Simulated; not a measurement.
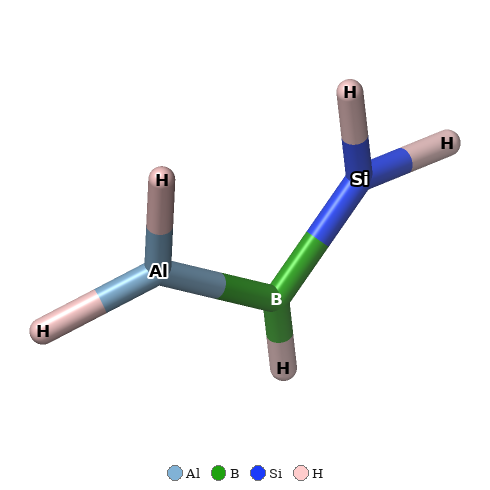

State: charge −1, singlet. Computed geometry: PBE0-D4/def2-TZVPD optimisation. No frequency run is at hand to confirm it as a minimum. Method: RKS PBE0-D4/def2-TZVPPD.

Predict the main results.

The species is AlBH5Si(-) (`[AlH2][BH][SiH2-]`).
- HOMO energy (Kohn–Sham orbital): −0.92 eV
- dispersion correction: −16.4 kJ/mol

Run time: the PBE0-D4/def2-TZVPPD run behind this (8 atoms in its input) needed 3.2 s (wall time) on 2 threads of Arm Neoverse V2. The host was shared, so the time is rough. The program was a development build.
